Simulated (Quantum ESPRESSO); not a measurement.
# How the atoms sit in Al₃GaAs₄

Al₃GaAs₄, cubic, space group P4̄3m (No. 215); a = 5.674 Å. The picture shows the structure after relaxing cell and atoms with PBEsol in Quantum ESPRESSO.

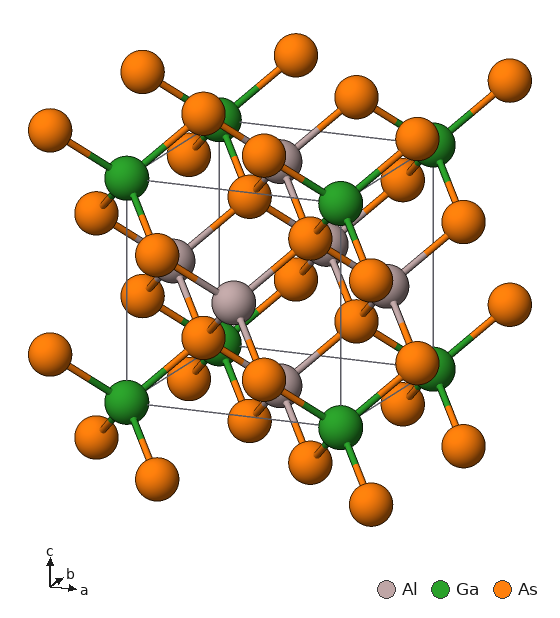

The frame is the conventional cell. Atoms beyond the cell are drawn where they complete the neighbours of those inside.

**By how many As atoms is Al surrounded, and in which shape?** Four As, at the corners of a regular tetrahedron, 2.46 Å away.

**How many As atoms surround each Ga, and how are they arranged?** Four As, at the corners of a regular tetrahedron, 2.46 Å away.

**And seen from As: to which atoms is it bound?** To three Al and one Ga.

The structure was constructed for the calculation and doesn't come from an experiment.

The run (Quantum ESPRESSO's pw.x, cell relaxation, PBEsol, Al3GaAs4, 8 atoms, k-mesh 4×4×4, cutoff 45 Ry) took 2.2 min on 4 MPI ranks of Arm Neoverse V1, shared host.

[This study's Quantum ESPRESSO runs used version 7.5.]
